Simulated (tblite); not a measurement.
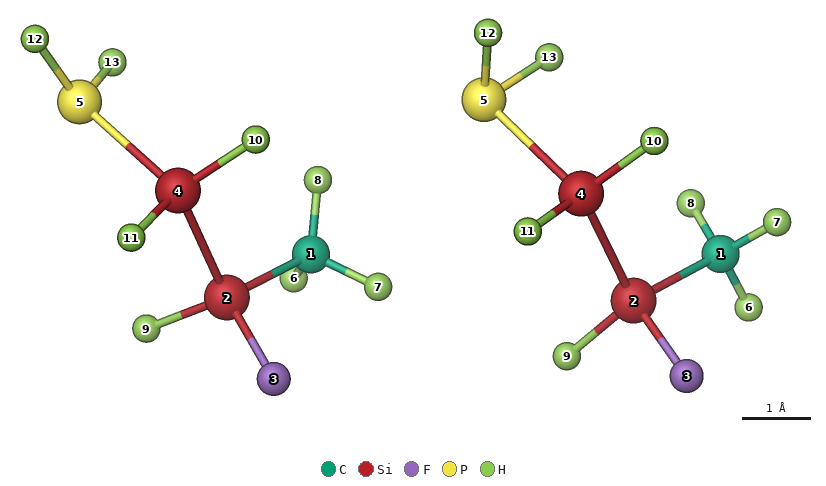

Two geometries of CH8FPSi2, drawn at one scale. One is the start of a relaxation, the other its converged end. The picture is a ball-and-stick view, seen from a free direction.

The calculation used GFN2-xTB geometry optimisation, gas phase in tblite 0.8.0. 

Question: Which one is relaxed?

Answer: The right one is the relaxed one. The atom that moves furthest after the best rigid fit is H8 (1.00 Å). By element the largest moves are H 1.00 Å, Si 0.15 Å, F 0.15 Å, P 0.13 Å, C 0.10 Å. Near-neighbour distances that change, for instance: Si2–Si4 2.227 → 2.316 Å, P5–H12 1.436 → 1.379 Å, Si4–P5 2.195 → 2.245 Å, Si2–F3 1.666 → 1.622 Å. Bond angles that change, for instance: H12–P5–H13 114.4° → 92.3°, Si4–P5–H12 114.0° → 95.0°, Si4–Si2–H9 106.3° → 118.2°. Among other motions, groups turn about C1–Si2 by about 50°. Over 107 geometry steps the energy falls by 1.126 eV. The run took 0.67 s on 1 thread of Intel(R) Xeon(R) Platinum 8488C, with other jobs on the host.
